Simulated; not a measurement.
# Distances in 81SiO₂–19TiO₂ (mol %) glass

An 81SiO₂–19TiO₂ (mol %) glass at 2.27 g/cm³. The cell comes from a melt at 5000 K, run with the pair potential of Pedone and co-workers (2006) and cooled to 300 K at 50 K/ps. After that cell and atoms were relaxed with PBE, which took the density from 2.42 to 2.27 g/cm³. g(r) compares the number of pairs at each distance with that of a uniform spread of atoms; distances are smeared by 0.09 Å. Other pairs aren't drawn.

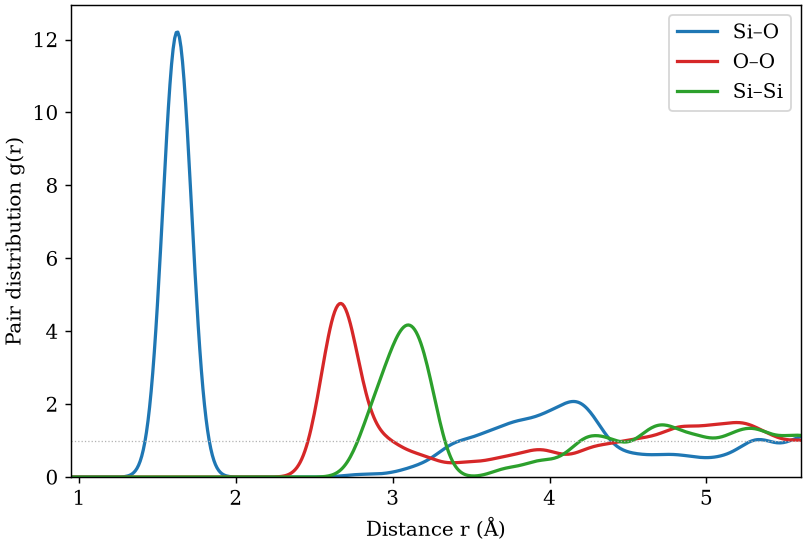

The Si–O bonds average 1.64 Å, with a spread of 0.01 Å, and no Si–O pair lies between 1.68 and 2.76 Å, so neighbours can be counted without a choice of cutoff: every Si atom has four. The first O–O peak is at 2.67 Å, 1.63 times the bond length; in a regular tetrahedron the edge is 1.63 times the distance from the centre to a corner. Beyond 5.6 Å, half the width of the box, the cell's own copies would show.

Values given without a source come from calculations.

Measured cost: 4.3 min on 4 threads of Arm Neoverse V1, shared host (cell relaxation, PBE, Ti3Si13O32, 96 atoms, k-mesh 1×1×1, cutoff 420 eV).
